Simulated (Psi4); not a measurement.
# SiH2ClO (SMILES O[SiH]Cl): U-wB97X-3c/vDZP (density fitting, core potential)

Aim: the energy difference between two shapes of SiH2ClO at U-wB97X-3c/vDZP (density fitting, core potential), from 2 runs. 

The results are computed with Psi4 1.11.

3 further runs of the same task are left out: 3 set aside as unsound or not needed.

## (1) Starting point

SiH2ClO has 5 atoms, charge 0, and is taken as a doublet. As SMILES, `O[SiH]Cl`. The coordinates come from a PBE0-D4/def2-TZVP relaxation. This is one conformer, not always the lowest.

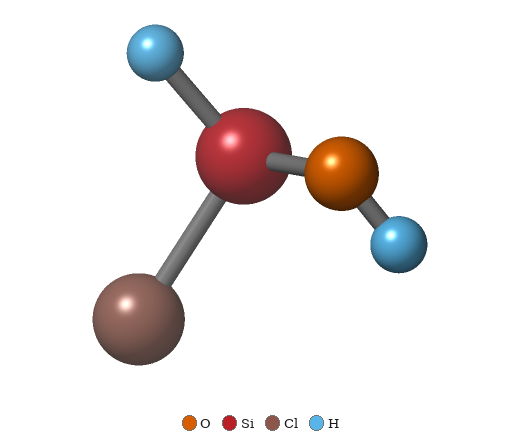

The structure, seen from a chosen angle (oxygen orange, silicon red, chlorine brown, hydrogen blue).

## (2) Energy and one-electron properties at U-wB97X-3c/vDZP (density fitting, core potential)

The input, input.inp:

```
memory 1.6 GB

molecule {
  0 2
  O     -1.52330823    -0.81636169    -1.41068055
  Si    -0.17442172     0.90669059     0.78234662
  Cl     3.03603399    -0.83299128     2.16109080
  H     -1.93526852    -2.53828013    -1.02045211
  H      0.59715346     3.28113147    -0.51230475
  units au
  symmetry c1
}

set reference uks

e, wfn = energy("wb97x-3c", return_wfn=True)
oeprop(wfn, "ESP_AT_NUCLEI", "LOWDIN_CHARGES")
```

The run is started by

```
psi4 input.inp input.out -n 1
```

input.out:

```text
Psi4 1.11 release

   => Loading Basis Set <=

    Name: VDZP
    Role: ORBITAL
    Keyword: BASIS

    !!!  WARNING: ECP capability is in beta. Please check occupations closely.  !!!

   => WB97X3C: Empirical Dispersion <=

        a1 =       0.246400
        a2 =       4.737000
       alp =      16.000000
        s6 =       1.000000
        s8 =       0.000000
        s9 =       1.000000
        ga =       3.000000
        gc =       2.000000
        wf =       6.000000

         ---------------------------------------------------------
                                   SCF
                              UKS Reference
                        1 Threads,   1525 MiB Core
         ---------------------------------------------------------

  ==> Geometry <==

    Molecular point group: c1
    Full point group: C1

    Geometry (in Bohr), charge = 0, multiplicity = 2:

       Center              X                  Y                   Z               Mass
    ------------   -----------------  -----------------  -----------------  -----------------
         O           -2.456812228754    -0.617843526879    -2.316725098348    15.994914619570
         SI          -1.107925718754     1.105208753121    -0.123697928348    27.976926534650
         CL           2.102529991246    -0.634473116879     1.255046251652    34.968852682000
         H           -2.868772518754    -2.339761966879    -1.926496658348     1.007825032230
         H           -0.336350538754     3.479649633121    -1.418349298348     1.007825032230

  Running in c1 symmetry.

  Rotational constants: A =      0.75516  B =      0.13693  C =      0.11878 [cm^-1]
  Rotational constants: A =  22639.08097  B =   4105.17036  C =   3560.94720 [MHz]
  Nuclear repulsion =   31.691551929331066

  Charge       = 0
  Multiplicity = 2
  Electrons    = 19
  Nalpha       = 10
  Nbeta        = 9

  ==> Algorithm <==

  SCF Algorithm Type is DF.
  DIIS enabled.
  MOM disabled.
  Fractional occupation disabled.
  Guess Type is SAD.
  Energy threshold   = 1.00e-06
  Density threshold  = 1.00e-06
  Integral threshold = 1.00e-12

  ==> Primary Basis <==

  Basis Set: VDZP
    Blend: VDZP
    Number of shells: 21
    Number of basis functions: 49
    Number of Cartesian functions: 52
    Spherical Harmonics?: true
    Max angular momentum: 2

  Core potential: VDZP
    Number of shells: 12
    Number of ECP primitives: 14
    Number of ECP core electrons: 22
    Max angular momentum: 3

  ==> DFT Potential <==

   => LibXC <=

    Version 7.1.2

   => Composite Functional: WB97X3C <=

    Deriv               =              1
    GGA                 =           TRUE
    Meta                =          FALSE

    Exchange Hybrid     =           TRUE
    MP2 Hybrid          =          FALSE

   => Exchange-Correlation Functionals <=

    1.0000   wB97X-V range-separated functional

   => Exact (HF) Exchange <=

    0.8330            HF,LR [omega = 0.3000]
    0.1670               HF

   => LibXC Density Thresholds  <==

    XC_HYB_GGA_XC_WB97X_V:  1.00E-14

   => Molecular Quadrature <=

    Radial Scheme          =       TREUTLER
    Pruning Scheme         =           NONE
    Nuclear Scheme         =       TREUTLER

    Blocking Scheme        =         OCTREE
    BS radius alpha        =              1
    Pruning alpha          =              1
    Radial Points          =             75
    Spherical Points       =            302
    Total Points           =         109465
    Total Blocks           =            884
    Max Points             =            256
    Max Functions          =             49
    Weights Tolerance      =       1.00E-15

   => Loading Basis Set <=

    Name: (VDZP AUX)
    Role: JKFIT
    Keyword: DF_BASIS_SCF

  ==> Integral Setup <==

  DFHelper Memory: AOs need 0.021 GiB; user supplied 0.964 GiB.
  SCF_SUBTYPE=INCORE selected. In-core MEM_DF algorithm will be used.
  Using in-core AOs.

  ==> MemDFJK: Density-Fitted J/K Matrices <==

    J tasked:                   Yes
    K tasked:                   Yes
    wK tasked:                  Yes
    Omega:                3.000E-01
    Memory [MiB]:               987
    Algorithm:                 Core
    Schwarz Cutoff:           1E-12
    Mask sparsity (%):       0.0000
    Fitting Condition:        1E-10

   => Auxiliary Basis Set <=

  Basis Set: (VDZP AUX)
    Blend: DEF2-UNIVERSAL-JKFIT
    Number of shells: 113
    Number of basis functions: 369
    Number of Cartesian functions: 443
    Spherical Harmonics?: true
    Max angular momentum: 4

  Cached 100.0% of DFT collocation blocks in 0.153 [GiB].

  Minimum eigenvalue in the overlap matrix is 7.6162671393E-03.
  Reciprocal condition number of the overlap matrix is 1.5862916514E-03.
    Using symmetric orthogonalization.

  ==> Pre-Iterations <==

  SCF Guess: Superposition of Atomic Densities via on-the-fly atomic UHF (no occupation information).

   -------------------------
    Irrep   Nso     Nmo
   -------------------------
     A         49      49
   -------------------------
    Total      49      49
   -------------------------

  ==> Iterations <==

                           Total Energy        Delta E     RMS |[F,P]|

   @DF-UKS iter SAD:   -33.99719959927550   -3.39972e+01   0.00000e+00
   @DF-UKS iter   1:   -35.74049452157933   -1.74329e+00   2.03287e-02 ADIIS/DIIS
   @DF-UKS iter   2:   -35.41330111101729    3.27193e-01   2.77143e-02 ADIIS/DIIS
   @DF-UKS iter   3:   -36.23487103276405   -8.21570e-01   1.72493e-03 ADIIS/DIIS
   @DF-UKS iter   4:   -36.24218635874499   -7.31533e-03   6.46176e-04 ADIIS/DIIS
   @DF-UKS iter   5:   -36.24366539940050   -1.47904e-03   2.03937e-04 ADIIS/DIIS
   @DF-UKS iter   6:   -36.24395810302993   -2.92704e-04   8.41605e-05 DIIS
   @DF-UKS iter   7:   -36.24400253895930   -4.44359e-05   3.15374e-05 DIIS
   @DF-UKS iter   8:   -36.24400886297181   -6.32401e-06   9.62769e-06 DIIS
   @DF-UKS iter   9:   -36.24400933661367   -4.73642e-07   2.85439e-06 DIIS
   @DF-UKS iter  10:   -36.24400937492392   -3.83102e-08   5.91063e-07 DIIS
  Energy and wave function converged.

  ==> Post-Iterations <==

   Electrons on quadrature grid:
      Nalpha   =    9.9999961687 ; deviation = -3.831e-06
      Nbeta    =    8.9999959255 ; deviation = -4.074e-06
      Ntotal   =   18.9999920942 ; deviation = -7.906e-06

   @Spin Contamination Metric:   2.083650486E-03
   @S^2 Expected:                7.500000000E-01
   @S^2 Observed:                7.520836505E-01
   @S   Expected:                5.000000000E-01
   @S   Observed:                5.000000000E-01

    Orbital Energies [Eh]
    ---------------------

    Alpha Occupied:

       1A     -1.158015     2A     -0.973662     3A     -0.714424
       4A     -0.598601     5A     -0.535369     6A     -0.513081
       7A     -0.485805     8A     -0.447883     9A     -0.439301
      10A     -0.317582

    Alpha Virtual:

      11A      0.057235    12A      0.079783    13A      0.115963
      14A      0.131056    15A      0.183804    16A      0.219801
      17A      0.259921    18A      0.312824    19A      0.339314
      20A      0.383170    21A      0.385320    22A      0.406621
      23A      0.437674    24A      0.477658    25A      0.536063
      26A      0.557735    27A      0.588461    28A      0.602618
      29A      0.655698    30A      0.723816    31A      0.728321
      32A      0.755823    33A      0.852326    34A      0.940320
      35A      0.962692    36A      1.028768    37A      1.096148
      38A      1.161442    39A      1.228038    40A      1.254505
      41A      1.618749    42A      1.947858    43A      2.030942
      44A      2.049973    45A      2.376819    46A      2.460178
      47A      2.867313    48A      2.946157    49A      3.531087

    Beta Occupied:

       1A     -1.151514     2A     -0.968130     3A     -0.704562
       4A     -0.583652     5A     -0.524712     6A     -0.495829
       7A     -0.473076     8A     -0.439146     9A     -0.436613

    Beta Virtual:

      10A     -0.034319    11A      0.062738    12A      0.089001
      13A      0.123649    14A      0.143941    15A      0.191837
      16A      0.233214    17A      0.274853    18A      0.319471
      19A      0.348312    20A      0.386940    21A      0.388531
      22A      0.415589    23A      0.454682    24A      0.501294
      25A      0.539669    26A      0.577026    27A      0.592473
      28A      0.615119    29A      0.664549    30A      0.729989
      31A      0.735920    32A      0.766266    33A      0.858168
      34A      0.947866    35A      0.967569    36A      1.037094
      37A      1.099622    38A      1.166257    39A      1.237835
      40A      1.264013    41A      1.623785    42A      1.949800
      43A      2.039422    44A      2.058732    45A      2.380152
      46A      2.463967    47A      2.869296    48A      2.948497
      49A      3.532699

    Final Occupation by Irrep:
              A
    DOCC [     9 ]
    SOCC [     1 ]
    NA   [    10 ]
    NB   [     9 ]

  @DF-UKS Final Energy:   -36.24400937492392

   => Energetics <=

    Nuclear Repulsion Energy =             31.6915519293310659
    One-Electron Energy =                -121.1283482340350162
    Two-Electron Energy =                  57.9467436679133598
    DFT Exchange-Correlation Energy =      -4.7495019260847497
    Empirical Dispersion Energy =          -0.0044548120485783
    VV10 Nonlocal Energy =                  0.0000000000000000
    Total Energy =                        -36.2440093749239125

  UHF NO Occupations:
  HONO-2 :    8  A 1.9998129
  HONO-1 :    9  A 1.9993619
  HONO-0 :   10  A 1.0000000
  LUNO+0 :   11  A 0.0006381
  LUNO+1 :   12  A 0.0001871
  LUNO+2 :   13  A 0.0001656
  LUNO+3 :   14  A 0.0000187

Computation Completed

Properties will be evaluated at   0.000000,   0.000000,   0.000000 [a0]

Properties computed using the SCF density matrix

 Multipole Moments:

 ------------------------------------------------------------------------------------
     Multipole            Electronic (a.u.)      Nuclear  (a.u.)        Total (a.u.)
 ------------------------------------------------------------------------------------

 L = 1.  Multiply by 2.5417464519 to convert [e a0] to [Debye]
 Dipole X            :          7.2051037           -7.6599894           -0.4548856
 Dipole Y            :          2.3708015           -2.5876503           -0.2168488
 Dipole Z            :          9.0460881           -8.9546645            0.0914236
 Magnitude           :                                                    0.5121549

 ------------------------------------------------------------------------------------

	total time  =          4 seconds =       0.07 minutes

Properties will be evaluated at   0.000000,   0.000000,   0.000000 [a0]
OEProp: No title given, name of density matrix used for the following properties is 'SCF alpha density'

 Electrostatic potentials at the nuclear coordinates:
 ---------------------------------------------
   Center     Electrostatic Potential (a.u.)
 ---------------------------------------------
    1  O            -6.747454500174
    2 SI            -1.887918625117
    3 CL            -4.788497457844
    4  H            -0.952309440121
    5  H            -1.094161707885
 ---------------------------------------------
  Lowdin Charges: (a.u.)
   Center  Symbol    Alpha    Beta     Spin     Total
       1     O     3.18285  3.09916  0.08369 -0.28201
       2    SI     2.10883  1.36147  0.74737  0.52970
       3    CL     3.63324  3.54224  0.09100 -0.17548
       4     H     0.49365  0.48807  0.00558  0.01827
       5     H     0.58142  0.50906  0.07237 -0.09048

  Total alpha = 10.00000, Total beta =  9.00000, Total charge = -0.00000

    Psi4 run time: 0:00:03.67
```

Wall time 4.5 s (1 thread of AMD EPYC 9R45 (Zen 5), shared host); peak memory 0.38 GiB.

Atomic charges (e):

```csv
atom,Löwdin
O1,-0.282
Si2,+0.530
Cl3,-0.175
H4,+0.018
H5,-0.090
```

(Continued in part 2 of 2.)
